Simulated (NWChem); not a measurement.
# [SiAsNH5]− (SMILES N[SiH-][AsH2]): levels of theory compared

Aim: a comparison of 3 runs (HF/STO-3G, HF/3-21G, B3LYP/6-31G*) of [SiAsNH5]−. 

The results are computed with NWChem 7.3.0.

## (1) Starting point

The species is [SiAsNH5]− (8 atoms), meant as a singlet with charge -1. SMILES: `N[SiH-][AsH2]`. Geometry: a GFN2-xTB relaxation, a rough one for these elements and not checked as a minimum. This is one conformer, not always the lowest.

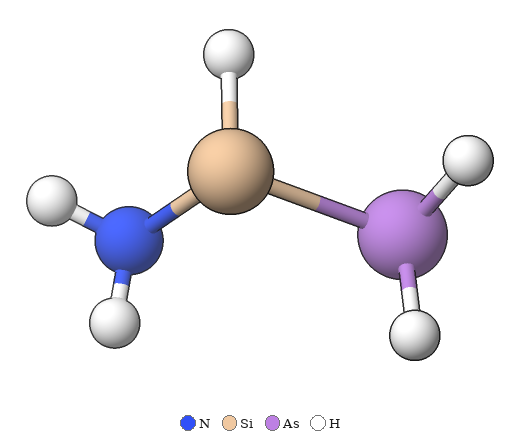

The structure, seen from a chosen angle (nitrogen blue, silicon light orange, arsenic purple, hydrogen white).

## (2) Energy and forces at HF/STO-3G (run 1)

File geom.nw:

```
start geom
memory stack 880 mb heap 220 mb global 1100 mb
charge -1

geometry noautosym nocenter noautoz
  N    -0.838070    0.864470   -1.043310
  Si    0.181640    0.666620    0.462990
  As    0.693570   -1.610740    0.259590
  H    -1.797180    0.592360   -0.853060
  H    -0.876200    1.839720   -1.313450
  H     1.486170    1.165940   -0.201560
  H     1.593010   -1.483900    1.483590
  H    -0.442930   -2.034460    1.205200
end

basis spherical bse
  * library STO-3G
end

scf
  thresh 1e-08
  maxiter 80
  print low
end

task scf gradient
```

Started as:

```sh
nwchem geom.nw > geom.out
```

Output:

```text
[...]
  functions       =    37
[...]
  wavefunction    = RHF
[...]
         Total SCF energy =  -2551.367737798963
      One-electron energy =  -4066.064232726927
      Two-electron energy =   1276.993896175027
 Nuclear repulsion energy =    237.702598752936
        Time for solution =      3.1s
[...]
                         RHF ENERGY GRADIENTS
    atom               coordinates                        gradient
                 x          y          z           x          y          z
   1 N      -1.583723   1.633611  -1.971570   -0.025565   0.024746   0.010951
   2 Si      0.343250   1.259729   0.874924   -0.021603  -0.041036  -0.000254
   3 As      1.310657  -3.043857   0.490554    0.003011   0.024656  -0.054373
   4 H      -3.396178   1.119398  -1.612050    0.019350  -0.004356  -0.002865
   5 H      -1.655778   3.476567  -2.482061    0.008591  -0.019648   0.002742
   6 H       2.808454   2.203307  -0.380893    0.027625   0.013104  -0.010281
   7 H       3.010352  -2.804164   2.803579    0.011718   0.007605   0.028010
   8 H      -0.837016  -3.844572   2.277498   -0.023126  -0.005071   0.026070
 Task  times  cpu:        4.6s     wall:        4.6s
 Total times  cpu:        4.6s     wall:        4.6s
```

Wall time 5.4 s (1 thread of Intel Xeon Platinum 8488C (Sapphire Rapids), shared host); peak memory 0.1 GiB.

## (3) Energy and forces at HF/3-21G (run 2)

File mol.nw:

```
START mol
TITLE "AsH5NSi"
memory total 2200 mb
charge -1
GEOMETRY units angstrom noautosym nocenter noautoz
 N       -0.838070       0.864470      -1.043310
 Si       0.181640       0.666620       0.462990
 As       0.693570      -1.610740       0.259590
 H       -1.797180       0.592360      -0.853060
 H       -0.876200       1.839720      -1.313450
 H        1.486170       1.165940      -0.201560
 H        1.593010      -1.483900       1.483590
 H       -0.442930      -2.034460       1.205200
END
BASIS spherical bse
 * library 3-21G
END
SCF
 thresh 1e-08
 maxiter 80
END
TASK scf gradient
```

Started as:

```sh
nwchem mol.nw > mol.out
```

Output:

```text
[...]
  functions       =    54
[...]
  wavefunction    = RHF
[...]
         Total SCF energy =  -2567.835750984688
      One-electron energy =  -4067.773059748590
      Two-electron energy =   1262.234710010966
 Nuclear repulsion energy =    237.702598752936
        Time for solution =      4.1s
[...]
                         RHF ENERGY GRADIENTS
    atom               coordinates                        gradient
                 x          y          z           x          y          z
   1 N      -1.583723   1.633611  -1.971570    0.018736  -0.006365   0.005650
   2 Si      0.343250   1.259729   0.874924    0.001157  -0.045574  -0.012265
   3 As      1.310657  -3.043857   0.490554   -0.007401   0.037930  -0.003657
   4 H      -3.396178   1.119398  -1.612050    0.000330   0.001070   0.003675
   5 H      -1.655778   3.476567  -2.482061   -0.001995   0.000001   0.006541
   6 H       2.808454   2.203307  -0.380893   -0.004431   0.000322  -0.001421
   7 H       3.010352  -2.804164   2.803579   -0.007932   0.006171  -0.001482
   8 H      -0.837016  -3.844572   2.277498    0.001536   0.006446   0.002959
[...]
```

Wall time 6.3 s (1 thread of Intel Xeon Platinum 8488C (Sapphire Rapids), shared host); peak memory 0.098 GiB.

## (4) Energy and forces at B3LYP/6-31G(d) (Cartesian functions) (run 3)

File geom.xyz:

```xyz
8
AsH5NSi B3LYP
N     -0.838070     0.864470    -1.043310
Si     0.181640     0.666620     0.462990
As     0.693570    -1.610740     0.259590
H     -1.797180     0.592360    -0.853060
H     -0.876200     1.839720    -1.313450
H      1.486170     1.165940    -0.201560
H      1.593010    -1.483900     1.483590
H     -0.442930    -2.034460     1.205200
```

File geom.nw:

```
start geom
title "AsH5NSi B3LYP"
memory total 2200 mb
charge -1
geometry noautosym nocenter noautoz
load format xyz geom.xyz
end
basis "ao basis" cartesian
* library 6-31G*
end
dft
xc b3lyp
grid xfine
convergence energy 1e-08
maxiter 100
mulliken
noprint "final vectors analysis"
end
task dft gradient
```

Started as:

```sh
nwchem geom.nw > geom.out
```

Output:

```text
[...]
          Wavefunction type:  closed shell.
          No. of atoms     :     8
          No. of electrons :    60
[...]
          Charge           :    -1
          Spin multiplicity:     1
[...]
          AO basis - number of functions:    79
[...]
              XC Information
              --------------
                         B3LYP Method XC Potential
                     Hartree-Fock (Exact) Exchange  0.200
                        Slater Exchange Functional  0.800 local
                    Becke 1988 Exchange Functional  0.720 non-local
              Lee-Yang-Parr Correlation Functional  0.810
                  VWN I RPA Correlation Functional  0.190 local
[...]
 d= 0,ls=0.0,diis     1  -2582.5347707846 -2.82D+03  4.05D-02  8.20D+00     6.9
[...]
 d= 0,ls=0.0,diis    10  -2582.8883383332 -2.47D-09  1.11D-06  2.72D-09    40.3
         Total DFT energy =    -2582.888338333226
      One electron energy =    -4079.051061011325
           Coulomb energy =     1371.460382882318
    Exchange-Corr. energy =     -113.000258957155
 Nuclear repulsion energy =      237.702598752936
[...]
      Total Density - Mulliken Population Analysis
     ---------------------------------------------
    Atom       Charge   Shell Charges
 -----------   ------   -------------------------------------------------------
    1 N    7     7.88   1.99  0.79  2.47  0.91  1.69  0.02
    2 Si  14    14.02   2.00  1.99  5.96  1.11  1.59  0.58  0.72  0.08
    3 As  33    33.39   2.00  1.99  6.00  1.93  5.99  1.44  2.55  0.36  0.93  6.96  2.97  0.28
    4 H    1     0.75   0.52  0.24
    5 H    1     0.75   0.51  0.23
    6 H    1     1.18   0.51  0.68
    7 H    1     1.01   0.48  0.53
    8 H    1     1.02   0.49  0.53
[...]
  wavefunction    = closed shell
                         DFT ENERGY GRADIENTS
    atom               coordinates                        gradient
                 x          y          z           x          y          z
   1 N      -1.583723   1.633611  -1.971570    0.002844   0.007931   0.013427
   2 Si      0.343250   1.259729   0.874924    0.004239  -0.033835  -0.015413
   3 As      1.310657  -3.043857   0.490554   -0.005688   0.024931   0.006494
   4 H      -3.396178   1.119398  -1.612050    0.004903  -0.002042  -0.002061
   5 H      -1.655778   3.476567  -2.482061    0.000795  -0.006183   0.001777
   6 H       2.808454   2.203307  -0.380893   -0.003071   0.002275   0.000671
   7 H       3.010352  -2.804164   2.803579   -0.006867   0.002817  -0.004721
   8 H      -0.837016  -3.844572   2.277498    0.002845   0.004105  -0.000174
[...]
```

Wall time 54 s (1 thread of Intel Xeon Platinum 8488C (Sapphire Rapids), shared host); peak memory 0.14 GiB.

## (5) Overview of the runs

| run | level | Cartesian functions | iteration cap | energy (Eh) | largest force (eV/Å) | wall time |
| --- | --- | --- | --- | --- | --- | --- |
| 1 | HF/STO-3G | no | 80 | -2551.367738 | 3.074 | 5.4 s |
| 2 | HF/3-21G | no | 80 | -2567.835751 | 2.428 | 6.3 s |
| 3 | B3LYP/6-31G* (Cartesian functions) | yes | 100 | -2582.888338 | 1.924 | 54 s |

## (6) Results

```
                       quantity           value
            run 3: total energy  -2582.88834 Eh
run 3: largest force on an atom      1.924 eV/Å
```

What this shows: In run 1 the basis is minimal, so the values are rough. All runs together took 66 s, the longest 54 s.
